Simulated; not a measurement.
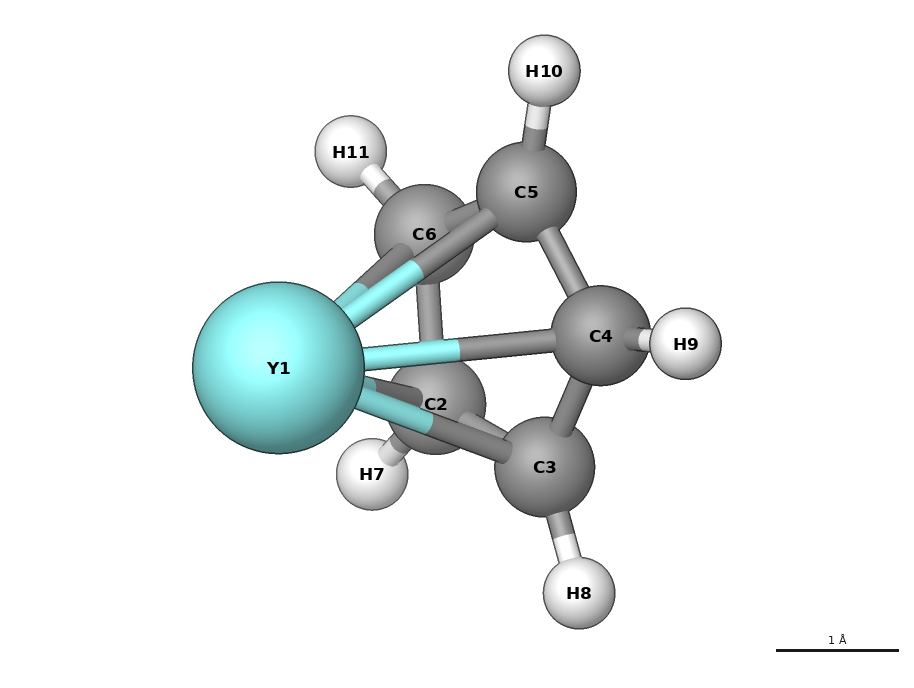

Source: calculation with the program.

State: neutral, triplet. Geometry: a fixed input geometry, not necessarily a minimum.

What is the dihedral angle C4–Y1–C5–C6?

Answer. 114° in size, that is anticlinal.

The spin state was imposed, and no run here compares it with a lower spin, which may lie lower.
